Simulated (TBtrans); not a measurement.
# Electron transmission: butadienedithiol between two carbon chains

The transmission of butadienedithiol between two carbon chains, at zero bias (PBE in SIESTA and TBtrans, DZP basis). The grey steps count the channels that the perfect lead has open at each energy, the most that could pass. The atoms stand where they were built, without relaxation. Both spins are treated alike.

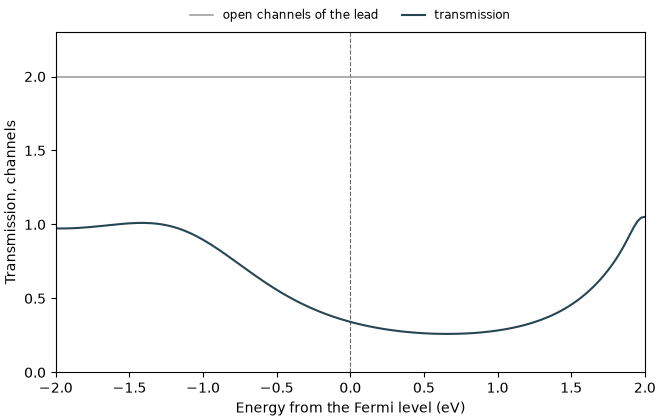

At the Fermi level the lead offers two channels for each spin, of which 0.341 gets through. That makes a conductance of 0.341 G₀ (G₀ = 2e²/h). Within this window the smallest share passes near 0.7 eV: 0.26 of two channels. The leads are straight, evenly spaced chains, which a free chain of such atoms needn't be. Semilocal functionals put molecular levels too close to the Fermi level, which as a rule makes such conductances too large.

Values given without a source come from calculations.

Run time: 8.6 s on 1 thread of Intel Xeon 6975P-C (Granite Rapids), shared host (TBtrans, transmission, PBE, H2C10S, 26 atoms, k-mesh 1×1×2, basis DZP, transverse mesh 1×1). The earlier runs whose files it reads are not counted.
